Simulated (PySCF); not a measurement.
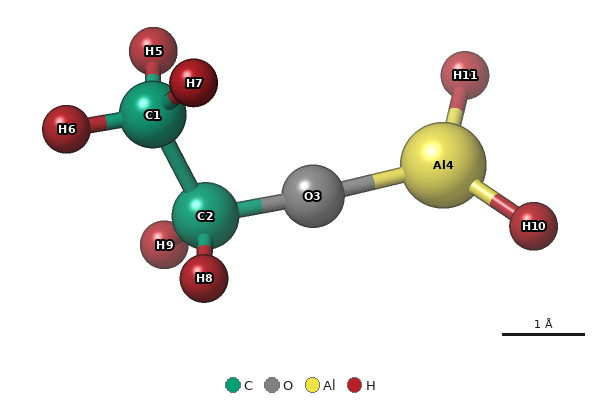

Fig. 1: The structure as given in the input (ball-and-stick view, seen at a tilt; atoms are numbered from 1 in the order of the input). Sticks mark near contacts.

Geometry relaxation of C$_{2}$H$_{7}$AlO

- system: C$_{2}$H$_{7}$AlO, SMILES CC[O][AlH2]
- method: PBE0-D3(BJ)/def2-SVP geometry optimisation, gas phase (PySCF 2.14.0)

**Input**
```
{"job": {"xc": "PBE0", "basis": "def2-SVP", "d3": "d3bj", "grid": 1, "shake": 0.01, "kind": "geom"}, "charge": 0, "multiplicity": 1}
C     -1.544320     0.217600     0.151090
C     -0.555060    -0.545340    -0.675570
O      0.741490    -0.213820    -0.309420
Al     2.288690     0.246150     0.198130
H     -1.420870     1.303660    -0.013840
H     -2.577730    -0.021520    -0.156390
H     -1.425750     0.019640     1.204450
H     -0.682080    -1.610330    -0.526880
H     -0.679220    -0.313180    -1.719890
H      3.225980    -0.823230     0.731850
H      2.666990     1.714550     0.140730
```

The first line tells a small driver script what to run in PySCF; the rest is the geometry in Å.

Run on 1 CPU thread, shared host.

Launch command:
```bash
OMP_NUM_THREADS=1 python <driver script> task.json out
```

**What the program printed**
```
step   0  E = -397.61214995  max force = 0.026610
step   1  E = -397.61657322  max force = 0.005141
step   2  E = -397.61683500  max force = 0.001449
step   3  E = -397.61685073  max force = 0.000461
step   4  E = -397.61685645  max force = 0.000320
optimisation converged
```

**Trajectory as extended XYZ (Å, eV, eV/Å), 5 frames, from step=0 to step=4**
```
11
Properties=species:S:1:pos:R:3:forces:R:3 step=0 energy=-10819.57770
C    -1.5443    0.2176    0.1511   -0.7218   0.6806  -0.8235
C    -0.5551   -0.5453   -0.6756    0.9449   0.4425   0.9216
O     0.7415   -0.2138   -0.3094    0.6331   0.1639   0.1164
Al    2.2887    0.2462    0.1981   -1.3683  -0.4019  -0.3761
H    -1.4209    1.3037   -0.0138    0.0625  -0.1177   0.0832
H    -2.5777   -0.0215   -0.1564    0.0526  -0.0864   0.1433
H    -1.4258    0.0196    1.2045    0.0650  -0.2134   0.7441
H    -0.6821   -1.6103   -0.5269   -0.2860  -0.8043  -0.0830
H    -0.6792   -0.3132   -1.7199   -0.2883   0.0569  -0.9760
H     3.2260   -0.8232    0.7319    0.6417  -0.7681   0.3316
H     2.6670    1.7146    0.1407    0.2648   1.0478  -0.0815
11
Properties=species:S:1:pos:R:3:forces:R:3 step=1 energy=-10819.69806
C    -1.5837    0.2064    0.0386    0.1615   0.0049   0.2000
C    -0.5075   -0.5216   -0.7431   -0.1857  -0.0926  -0.1974
O     0.7600   -0.1607   -0.3399   -0.0020   0.0364  -0.0122
Al    2.2283    0.3532    0.2791    0.2384   0.0418   0.0773
H    -1.5020    1.2926   -0.1117   -0.0074   0.0475   0.0022
H    -2.5854   -0.1126   -0.2755   -0.1051  -0.0426  -0.0419
H    -1.4778    0.0024    1.1194   -0.0341   0.0140  -0.1145
H    -0.6491   -1.6176   -0.6313    0.0563   0.1005   0.0001
H    -0.6391   -0.3030   -1.8258    0.0779  -0.0392   0.1572
H     3.2141   -0.7664    0.8677   -0.1275   0.1939  -0.0793
H     2.5996    1.9152    0.2379   -0.0722  -0.2644   0.0086
11
Properties=species:S:1:pos:R:3:forces:R:3 step=2 energy=-10819.70519
C    -1.5838    0.2086    0.0413    0.0266  -0.0004   0.0151
C    -0.5102   -0.5214   -0.7437   -0.0745  -0.0290  -0.0557
O     0.7591   -0.1653   -0.3397    0.0577   0.0184   0.0366
Al    2.2313    0.3425    0.2772    0.0475   0.0439   0.0076
H    -1.5001    1.2970   -0.1025   -0.0020  -0.0073  -0.0017
H    -2.5884   -0.1078   -0.2792    0.0001   0.0038  -0.0041
H    -1.4846   -0.0016    1.1182   -0.0078  -0.0101  -0.0123
H    -0.6488   -1.6149   -0.6343   -0.0005   0.0113   0.0107
H    -0.6310   -0.3015   -1.8225    0.0012  -0.0040   0.0238
H     3.2328   -0.7394    0.8678   -0.0400   0.0070  -0.0217
H     2.5810    1.8915    0.2324   -0.0084  -0.0335   0.0015
11
Properties=species:S:1:pos:R:3:forces:R:3 step=3 energy=-10819.70561
C    -1.5841    0.2062    0.0423   -0.0028   0.0008  -0.0098
C    -0.5091   -0.5211   -0.7420   -0.0077   0.0007  -0.0092
O     0.7605   -0.1592   -0.3384   -0.0084   0.0229   0.0109
Al    2.2333    0.3518    0.2747   -0.0048  -0.0237  -0.0054
H    -1.5031    1.2948   -0.1013    0.0001  -0.0051   0.0018
H    -2.5878   -0.1123   -0.2803    0.0079   0.0073   0.0002
H    -1.4869   -0.0053    1.1185   -0.0024  -0.0086   0.0082
H    -0.6440   -1.6141   -0.6296    0.0054  -0.0059   0.0086
H    -0.6298   -0.3035   -1.8201   -0.0057   0.0011  -0.0096
H     3.2168   -0.7442    0.8589    0.0196  -0.0062   0.0066
H     2.5914    1.8948    0.2326   -0.0012   0.0167  -0.0024
11
Properties=species:S:1:pos:R:3:forces:R:3 step=4 energy=-10819.70577
C    -1.5849    0.2055    0.0426    0.0017   0.0001   0.0012
C    -0.5095   -0.5209   -0.7417    0.0014  -0.0057  -0.0073
O     0.7601   -0.1588   -0.3374   -0.0097   0.0165   0.0095
Al    2.2341    0.3509    0.2742   -0.0008  -0.0098  -0.0063
H    -1.5032    1.2941   -0.0993    0.0014  -0.0003   0.0034
H    -2.5882   -0.1115   -0.2817    0.0001   0.0027  -0.0024
H    -1.4891   -0.0081    1.1187   -0.0026  -0.0046   0.0016
H    -0.6440   -1.6142   -0.6290    0.0048  -0.0011   0.0036
H    -0.6305   -0.3029   -1.8198   -0.0007  -0.0016  -0.0030
H     3.2233   -0.7415    0.8581    0.0052  -0.0036   0.0003
H     2.5891    1.8953    0.2305   -0.0008   0.0073  -0.0006
```

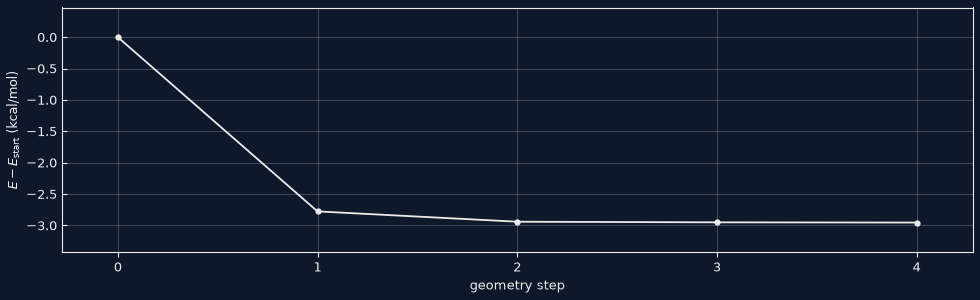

Fig. 2: Progress of the relaxation, step by step (steps are counted from 0).

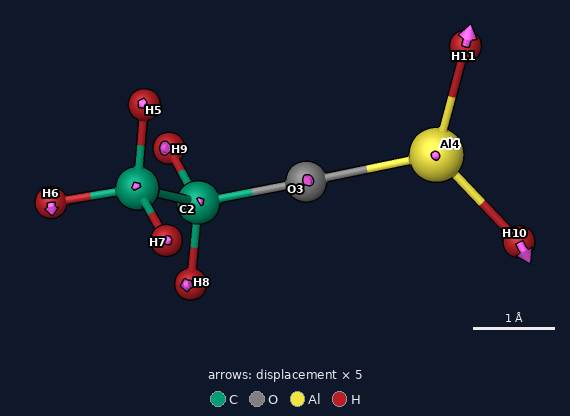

Fig. 3: The starting structure with the displacements as pink arrows, magnified 5 times (ball-and-stick view, seen at a tilt). The two geometries are laid on each other by the best rigid fit. The largest move after the best rigid fit is that of H10, 0.066 Å. Largest moves by element: H 0.066 Å, O 0.028 Å, C 0.020 Å, Al 0.018 Å. Distances before and after: Al4–H10 1.519 → 1.585 Å, C2–H8 1.083 → 1.107 Å, C1–H7 1.078 → 1.101 Å, C1–C2 1.498 → 1.516 Å. Among the angles that change: H8–C2–H9 109.4° → 106.3°, H5–C1–H6 106.0° → 108.3°, C2–O3–Al4 177.0° → 174.7°. Over 4 geometry steps the energy falls by 2.95 kcal/mol. The largest force component goes from 1.4 to 0.017 eV/Å. (Atoms are counted from 1 in the order of the input.)

**Results in brief**

| quantity | value |
| --- | --- |
| outcome | converged |
| total energy | −397.616856 hartree |
| dipole moment | 1.08 D |
| point group | C1 |
| wall time | 19 s |
| peak memory | 0.39 GiB |

Hardware: one thread of Arm Neoverse N1. The machine was shared with other jobs.
